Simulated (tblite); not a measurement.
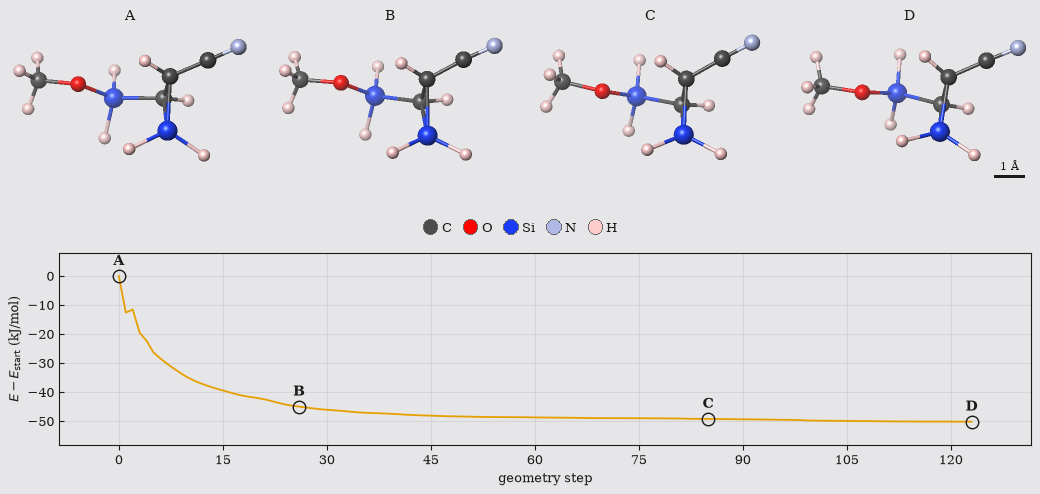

Frames of a relaxation of C4H9NOSi2, marked on the history of the run. A ball-and-stick model, seen at a tilt.

The calculation used GFN2-xTB geometry optimisation, gas phase in tblite. 

Question: Describe the path.

Answer: Over 123 geometry steps the energy falls by 50.1 kJ/mol. An H atom moves most after the best rigid fit: 0.92 Å. By element the largest moves are H 0.92 Å, N 0.41 Å, O 0.36 Å, Si 0.34 Å, C 0.26 Å. Among the contacts that change: C–Si 1.841 → 1.906 Å, C–C 1.510 → 1.551 Å, C–O 1.432 → 1.394 Å, H–Si 1.489 → 1.452 Å. Bond angles that change, for instance: O–Si–C 112.9° → 100.5°, Si–C–Si 114.4° → 125.1°, C–O–Si 118.4° → 128.1°. Groups turn about C–Si by about 30°. The run took 1.1 s on 1 thread of Arm Neoverse V1, on a shared host. From step 0 to 26: H atoms move most (0.36 Å), energy −45.0 kJ/mol. From step 26 to 85: an H atom moves most (0.35 Å), energy −4.23 kJ/mol. From step 85 to 123: an H atom moves most (0.43 Å), energy −0.94 kJ/mol.

| step | E − E(0), kJ/mol |
| --- | --- |
| 0 | 0.00 |
| 1 | -12.59 |
| 2 | -11.51 |
| 3 | -19.52 |
| 4 | -22.30 |
| 5 | -26.33 |
| 6 | -28.40 |
| 7 | -30.30 |
| 8 | -31.96 |
| 9 | -33.58 |
| 10 | -35.00 |
| 16 | -40.06 |
| 22 | -43.01 |
| 28 | -45.57 |
| 34 | -46.84 |
| 40 | -47.53 |
| 46 | -48.16 |
| 52 | -48.49 |
| 58 | -48.61 |
| 64 | -48.76 |
| 69 | -48.92 |
| 75 | -48.96 |
| 81 | -49.07 |
| 87 | -49.24 |
| 93 | -49.40 |
| 99 | -49.69 |
| 105 | -49.89 |
| 111 | -50.03 |
| 117 | -50.10 |
| 123 | -50.14 |
